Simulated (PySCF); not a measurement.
The calculation's input:

```
{"job": {"kind": "inter", "xc": "wB97M-D3(BJ)", "basis": "def2-SVPD", "pairs": false}, "charge": 0, "multiplicity": 1, "parts": [{"atoms": "0-4", "charge": 0, "multiplicity": 1}, {"atoms": "5-13", "charge": 0, "multiplicity": 1}]}
F      0.979921    -0.765703    -1.071002
Si    -0.016896    -0.957716     0.182486
F     -0.196000     0.606294     0.578419
F     -1.566342    -1.293131    -0.140689
F      0.585378    -1.479740     1.584353
C     -0.303257    -3.940228     0.578492
O      0.230061    -2.976942    -0.324062
C     -0.016346    -3.328107    -1.681436
H      0.000446    -3.653745     1.587334
H      0.110559    -4.926892     0.329685
H     -1.400789    -3.964057     0.503645
H      0.396594    -4.328214    -1.870492
H     -1.097775    -3.323412    -1.883874
H      0.489024    -2.592681    -2.310710
```

Run with:

```sh
OMP_NUM_THREADS=1 python cluster_run.py task.json out
```

Geometry: PBE0-D3(BJ)/def2-SVPD.

Theory: PySCF, wB97M-D3(BJ)/def2-SVPD, SCF density, gas phase.

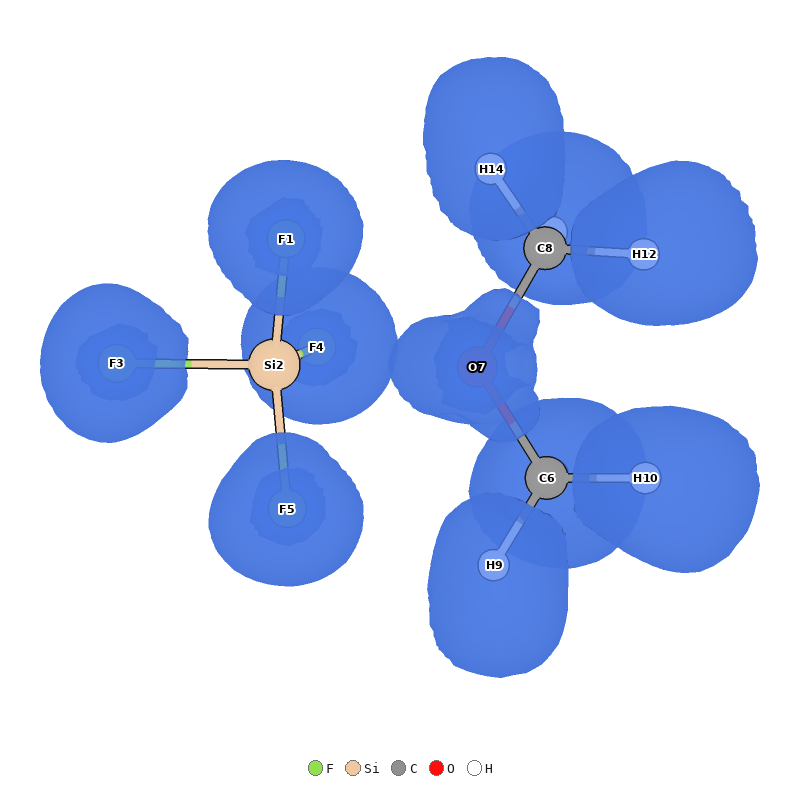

SiF4···C2H6O. Isosurface of the ELF at 0.75 (blue), seen across its widest extent. Core shells and regions of very low density are left out.

**Where are the electrons localised?**

At this value the surface marks out six regions around hydrogen nuclei, one region on O in which the atom's valence shell and bonds are merged and four regions wrapped around F (its lone pairs, merged into a ring or cap).

Values along some short contacts:
Si2···O7 (2.10 Å): the ELF peaks at about 0.90 in the valence shell of O, 0.6 Å from its nucleus, and is about 0.55 at the midpoint. C–O (1.42 Å): the ELF peaks at about 0.90 between the atoms: a shared but strongly polarised pair.

The PySCF run behind this (14 atoms in its input) took 3 min of wall time on one thread of Arm Neoverse N1, with a peak memory of 0.73 GiB. The host was shared with other jobs, which can slow a run.
